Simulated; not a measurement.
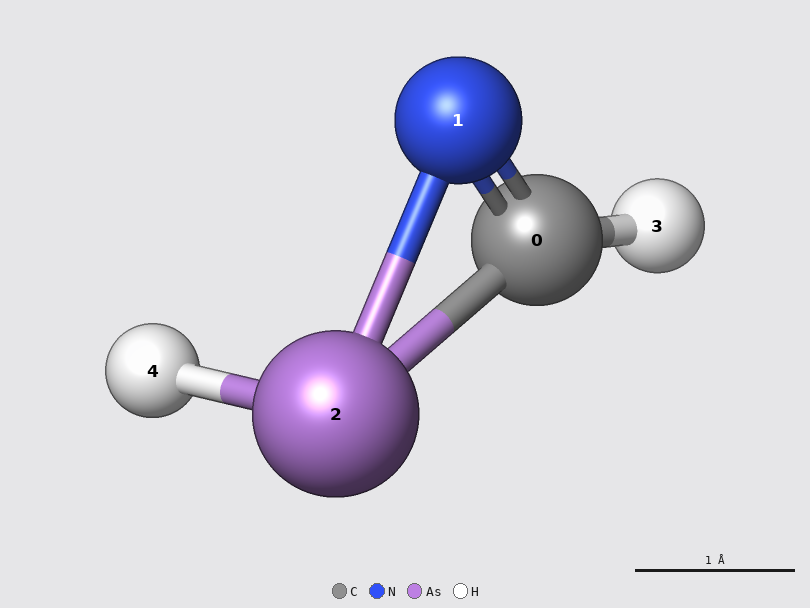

The structure as it stands in the input. Atoms are numbered from 0, in the order of the input.

The calculation was set up as follows.

```yaml
crystal:
  periodic: [false, false, false]
  atoms:
    - {symbol: C, position_ang: [-0.023780, -0.709465, 0.262007]}
    - {symbol: N, position_ang: [-1.101333, -0.118601, 0.374659]}
    - {symbol: As, position_ang: [-0.000236, 0.606579, -1.145584]}
    - {symbol: H, position_ang: [0.467184, -1.532399, 0.776171]}
    - {symbol: H, position_ang: [0.708065, 1.680288, -0.308653]}
basis:
  gaussian: {orbitals: def2-SVP}
hamiltonian: {xc: {name: PBE}, dispersion: d3bjatm}
md: {timestep: 0.5 fs, n_steps: 20, ensemble: nvt_langevin, temperature: 300, initial_velocities: maxwell_boltzmann, friction: 0.01, seed: 797}
```

It was started with:

```sh
dft run in.yaml --threads 2 --pin off --events-out ev --progress --plain --max-ram 4352MiB
```

Output (its end):

```
mean field -63377.31837198 eV, -2329.0734914809 hartree, gradient 1.8e-5 eV, S^2 0.000000; 1 other end points of the search recorded, 0 dependent functions left out
the calculation of the forces begins
reference -63377.31839661 eV, -2329.0734923859 hartree; 24, 24 occupied and 46, 46 virtual orbitals, 809 factors
md step    20: t =    10.00 fs  T =   142.7 K  F+E_penalty+E_count = -63377.40810835 eV  E_kin = 0.092211 eV  (27 SCF iters)
Total energy: -63377.40813298 eV, -2329.0767901368 hartree
Atom 0 at    -0.007612    -0.723636     0.303307 Å, force    -1.535418     1.436071    -0.220414 eV/Å
Atom 1 at    -1.098882    -0.074157     0.452140 Å, force     1.438558    -0.657466    -0.329790 eV/Å
Atom 2 at    -0.001890     0.600548    -1.174189 Å, force     0.036017    -0.164498     0.416180 eV/Å
Atom 3 at     0.419425    -1.586565     0.835258 Å, force     0.251555    -0.143176     0.071438 eV/Å
Atom 4 at     0.776813     1.787760    -0.468374 Å, force    -0.190712    -0.470931     0.062586 eV/Å
Dipole moment:     0.345146    -0.155033    -0.040372 e Å
```

The run converged.

The calculation behind this (5 atoms in its input) took 13 s on 2 threads of Intel Xeon at 2.6 GHz. The host was shared, and the program was a development build.
